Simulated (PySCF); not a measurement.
**C4H11OPSi (SMILES O=P1(C[SiH3])CCC1): density, localisation and related maps**

```xyz
18

O     0.2234    0.4368    2.2839
P    -0.1034   -0.0213    0.9299
C     1.2951   -0.7076   -0.0081
Si    2.6320    0.6380   -0.1661
C    -1.1215    1.0388   -0.2014
C    -1.9983   -0.1791   -0.5498
C    -1.6046   -1.0778    0.6381
H     1.6690   -1.5551    0.5667
H     0.9452   -1.0659   -0.9734
H     3.1514    1.0016    1.1455
H     2.0510    1.8031   -0.8404
H     3.6910    0.0691   -1.0064
H    -0.6516    1.5393   -1.0448
H    -1.6633    1.7761    0.3923
H    -1.6851   -0.6246   -1.4939
H    -3.0639    0.0389   -0.6122
H    -1.4865   -2.1359    0.4146
H    -2.2886   -0.9681    1.4805
```

Geometry: GFN2-xTB.

Computed with PBE0/pcSseg-1, SCF density, gas phase, non-relativistic in PySCF.

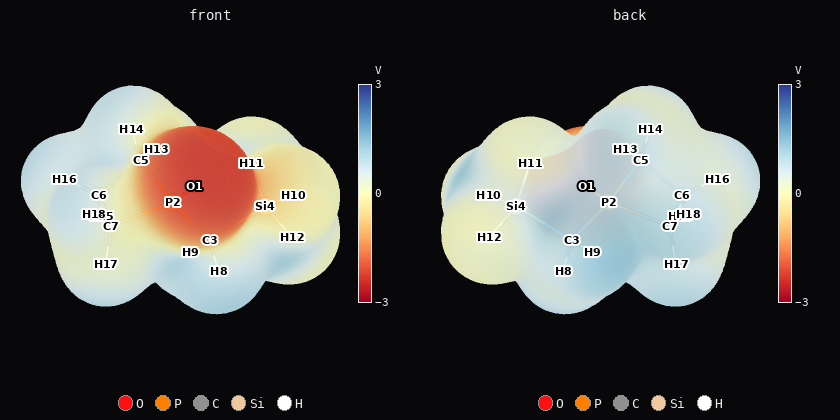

Figure 1. The molecular electrostatic potential painted on the density surface at 0.002 e/bohr³, seen from the front and from behind; red is negative and blue positive.

**Which sites attract a positive test charge, and which a negative one?**

A positive charge is drawn to the negative regions and a negative charge to the positive ones. The most negative region (about −2.3 V, or −53 kcal/mol for a unit charge) lies over O1, the most positive (about +1.3 V, or +30 kcal/mol for a unit charge) over H9. O1 is a likely acceptor of a hydrogen bond.

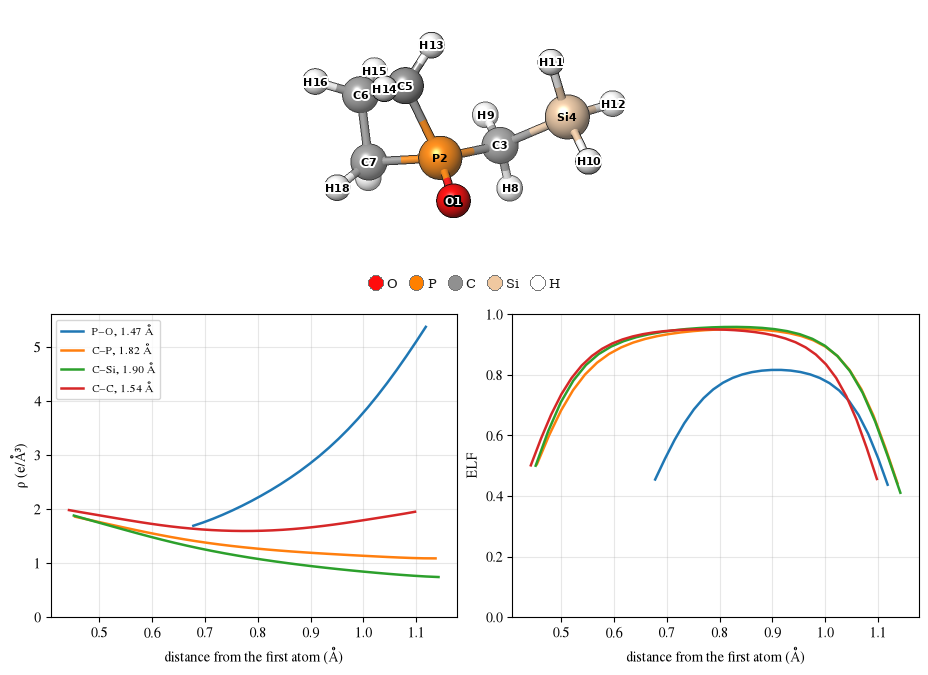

Figure 2. Total electron density and electron localisation function along straight lines between neighbouring atoms. The curves leave out the atomic cores. The structure is drawn too.

**What kind of bonding do the profiles show?**

P–O (1.47 Å): ρ is about 1.9 e/Å³ halfway; the ELF peaks at about 0.80 between the atoms; a polar covalent bond.
C–P (1.82 Å): ρ is about 1.2 e/Å³ halfway; the ELF peaks at about 0.95 between the atoms (a shared electron pair).
C–Si (1.90 Å): ρ is about 0.89 e/Å³ halfway; the ELF peaks at about 0.95 between the atoms (a shared electron pair).
C–C (1.54 Å): ρ at the midpoint is about 1.6 e/Å³; the ELF peaks at about 0.95 between the atoms: localised, covalent bonding.

The PBE0/pcSseg-1 NMR shielding run behind this (18 atoms in its input) took 1.8 min on one thread (processor not recorded).
